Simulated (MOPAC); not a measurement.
**One shape, several levels: GePH4Cl (SMILES [PH2][GeH2][Cl])**

We compute a comparison of 5 runs (AM1, PM3, PM6, PM7) of GePH4Cl. 

Program for the calculation: MOPAC 23.2.5.

6 further runs of the same task are left out: 1 that didn't finish, 5 set aside as unsound or not needed.

### Step 1. The system as given

GePH4Cl: 7 atoms, total charge 0, spin state singlet. As SMILES, `[PH2][GeH2][Cl]`. The shape comes from GFN2-xTB, which is rough for such elements, and wasn't checked as a minimum. This is one conformer, not always the lowest.

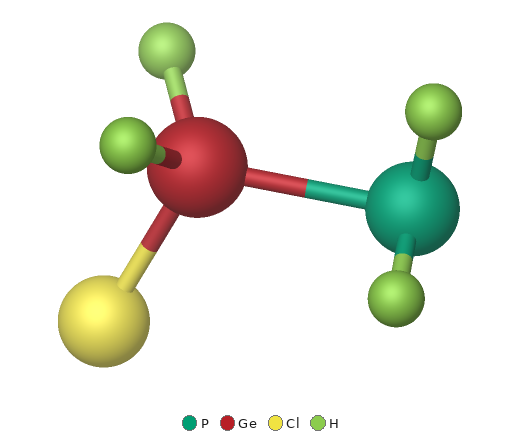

The structure, seen from a chosen angle (phosphorus teal, germanium red, chlorine yellow, hydrogen green).

### Step 2. A single-point energy at AM1 (COSMO dmf) (run 1)

File job.py:

```python
from ase.calculators.mopac import MOPAC
from ase import Atoms

atoms = Atoms(
    ['P', 'Ge', 'Cl', 'H', 'H', 'H', 'H'],
    positions=[
        [-0.848280, 0.159240, -1.350800],
        [0.627510, -0.161770, 0.396700],
        [1.884440, 1.522000, 0.563350],
        [-1.663390, -0.887510, -0.937300],
        [-1.581720, 1.096660, -0.630550],
        [0.036210, -0.374130, 1.787390],
        [1.545220, -1.354480, 0.171220],
    ],
)
calc = MOPAC(label="job", method="AM1", task="1SCF GRADIENTS MULLIK EPS=37.2 DISP AUX(PRECISION=6) THREADS=1")
atoms.calc = calc
energy = atoms.get_potential_energy()
print("energy / eV: %.6f" % energy)
print("forces (eV/A):")
for sym, f in zip(atoms.get_chemical_symbols(), atoms.get_forces()):
    print(f"{sym:2s} {f[0]:10.5f} {f[1]:10.5f} {f[2]:10.5f}")
```

Run with:

```console
$ export ASE_MOPAC_COMMAND="mopac PREFIX.mop > /dev/null 2>&1"
$ python job.py
```

Log:

```text
energy / eV: -0.997572
forces (eV/A):
P    -0.12535   -0.07930    1.07488
Ge   -0.37169   -0.32438   -0.44387
Cl    0.33695    0.54838   -0.01795
H     0.13168    0.10630   -0.28809
H     0.10421   -0.03947   -0.35082
H    -0.36279    0.10195    0.29539
H     0.28699   -0.31348   -0.26954
```

The calculator wrote job.mop:

```
AM1 1SCF GRADIENTS MULLIK EPS=37.2 DISP AUX(PRECISION=6) THREADS=1 RELSCF=0.0001 
Title: ASE calculation

 P  -0.84828 1 0.15924 1 -1.3508 1
 Ge 0.62751 1 -0.16177 1 0.3967 1
 Cl 1.88444 1 1.522 1 0.56335 1
 H  -1.66339 1 -0.88751 1 -0.9373 1
 H  -1.58172 1 1.09666 1 -0.63055 1
 H  0.03621 1 -0.37413 1 1.78739 1
 H  1.54522 1 -1.35448 1 0.17122 1
```

Wall time 0.22 s (1 thread of Arm Neoverse N1, shared host).

### Step 3. Energy and forces at PM3 (run 2)

File job.mop:

```
DISP BONDS GRADIENTS 1SCF PM3 AUX(PRECISION=6) T=10M THREADS=1
ClGeH4P gradient

P     -0.848280 +1     0.159240 +1    -1.350800 +1
Ge     0.627510 +1    -0.161770 +1     0.396700 +1
Cl     1.884440 +1     1.522000 +1     0.563350 +1
H     -1.663390 +1    -0.887510 +1    -0.937300 +1
H     -1.581720 +1     1.096660 +1    -0.630550 +1
H      0.036210 +1    -0.374130 +1     1.787390 +1
H      1.545220 +1    -1.354480 +1     0.171220 +1
```

Run with:

```console
$ mopac job.mop
```

job.out:

```text
MOPAC v23.2.5
PM3 CALCULATION RESULTS
[...]
           Empirical Formula: H4 P Ge Cl  =     7 atoms
      MOLECULAR POINT GROUP   :   C1
[...]
     SCF FIELD WAS ACHIEVED
[...]
                              SUM =        -11.75315 KCAL/MOL = FINAL HEAT OF FORMATION
          TOTAL ENERGY            =       -587.42534 EV
          ELECTRONIC ENERGY       =      -1303.21544 EV
          CORE-CORE REPULSION     =        715.79011 EV
          COSMO AREA              =        122.35 SQUARE ANGSTROMS
          COSMO VOLUME            =        112.58 CUBIC ANGSTROMS
          GRADIENT NORM           =         48.00552          =       18.14438 PER ATOM
          IONIZATION POTENTIAL    =          9.303291 EV
          HOMO LUMO ENERGIES (EV) =         -9.303 -1.773
          NO. OF FILLED LEVELS    =         10
          MOLECULAR WEIGHT        =        143.0484         POINT GROUP:  C1
[...]
                             CARTESIAN COORDINATES
   1    P       -0.848280000     0.159240000    -1.350800000
   2   Ge        0.627510000    -0.161770000     0.396700000
   3   Cl        1.884440000     1.522000000     0.563350000
   4    H       -1.663390000    -0.887510000    -0.937300000
   5    H       -1.581720000     1.096660000    -0.630550000
   6    H        0.036210000    -0.374130000     1.787390000
   7    H        1.545220000    -1.354480000     0.171220000
           Empirical Formula: H4 P Ge Cl  =     7 atoms
      MOLECULAR POINT GROUP   :   C1
[...]
              NET ATOMIC CHARGES AND DIPOLE CONTRIBUTIONS
  ATOM NO.   TYPE          CHARGE      No. of ELECS.   s-Pop       p-Pop
    1          P           0.356282        4.6437     1.74506     2.89866
    2         Ge           0.351790        3.6482     0.73574     2.91247
    3         Cl          -0.269778        7.2698     1.97451     5.29527
    4          H          -0.118615        1.1186     1.11861
    5          H          -0.110086        1.1101     1.11009
    6          H          -0.114197        1.1142     1.11420
    7          H          -0.095395        1.0954     1.09540
 DIPOLE           X         Y         Z       TOTAL
 POINT-CHG.    -1.777    -1.221    -2.563     3.349
 HYBRID        -0.766    -0.580     2.586     2.759
 SUM           -2.543    -1.801     0.024     3.117
[...]
 * JOB ENDED NORMALLY *
[...]
```

Wall time 0.04 s (1 thread of Arm Neoverse N1, shared host).

Runs 3 to 4 aren't shown in full; the table further down has their settings and results.

### Step 4. A single-point energy at PM7 (COSMO dmf) (run 5)

File mol.xyz:

```xyz
7

P     -0.848280     0.159240    -1.350800
Ge     0.627510    -0.161770     0.396700
Cl     1.884440     1.522000     0.563350
H     -1.663390    -0.887510    -0.937300
H     -1.581720     1.096660    -0.630550
H      0.036210    -0.374130     1.787390
H      1.545220    -1.354480     0.171220
```

File mopac_ase.py:

```python
from ase.calculators.mopac import MOPAC
from ase.io import read

mol = read("mol.xyz")
calc = MOPAC(label="job", method="PM7", task="1SCF GRADIENTS EPS=37.2 MULLIK DISP AUX(PRECISION=9) THREADS=1")
mol.calc = calc
energy = mol.get_potential_energy()
print("E =", round(energy, 6), "eV")
```

Run with:

```console
$ export ASE_MOPAC_COMMAND="mopac PREFIX.mop > /dev/null 2>&1"
$ python mopac_ase.py
```

Log:

```text
E = -2.317784 eV
```

The calculator wrote job.mop:

```
PM7 1SCF GRADIENTS EPS=37.2 MULLIK DISP AUX(PRECISION=9) THREADS=1 RELSCF=0.0001 
Title: ASE calculation

 P  -0.84828 1 0.15924 1 -1.3508 1
 Ge 0.62751 1 -0.16177 1 0.3967 1
 Cl 1.88444 1 1.522 1 0.56335 1
 H  -1.66339 1 -0.88751 1 -0.9373 1
 H  -1.58172 1 1.09666 1 -0.63055 1
 H  0.03621 1 -0.37413 1 1.78739 1
 H  1.54522 1 -1.35448 1 0.17122 1
```

Run time: 0.84 s. Hardware: 1 thread of Arm Neoverse N1, shared host.

### Step 5. All runs side by side

| run | level | task | dielectric constant | partner | heat of formation (kcal/mol) | dipole moment (D) | HOMO energy (eV) | LUMO energy (eV) | wall time |
| --- | --- | --- | --- | --- | --- | --- | --- | --- | --- |
| 1 | AM1 (COSMO dmf) | energy | 37.2 | base | -23.00 | 5.99 | -10.82 | -1.38 | 0.22 s |
| 2 | PM3 | gradient | – | base | -11.75 | 3.12 | -9.30 | -1.77 | 0.04 s |
| 3 | PM6 | gradient | – | base | -56.69 | 3.36 | -10.03 | -0.99 | 0.04 s |
| 4 | PM7 | gradient | – | base | -40.65 | 4.10 | -10.66 | -2.74 | 0.04 s |
| 5 | PM7 (COSMO dmf) | energy | 37.2 | other method | -53.45 | 5.58 | -10.96 | -2.71 | 0.84 s |

### Step 6. Summary of results

| quantity | value |
| --- | --- |
| run 5: total energy | -21.55023 Eh |
| run 5: dipole moment | 5.58 D |
| run 5: HOMO energy | -10.96 eV |
| run 5: LUMO energy | -2.71 eV |
| run 5: HOMO–LUMO gap | 8.26 eV |
| run 5: dispersion energy | -1.03 kJ/mol |
| run 5: heat of formation at this unrelaxed shape | -53.4 kcal/mol |
| run 5: largest force on an atom | 3.147 eV/Å |

In words: The dipole moment (its size) runs from 3.12 D (PM3) to 5.99 D (AM1). The two ends differ in method and solvent. The HOMO–LUMO gap runs from 7.53 eV (PM3) to 9.44 eV (AM1). Force-field and semi-empirical energies have zeros of their own, so their totals don't compare. All runs together took 1.2 s, the longest 0.84 s.
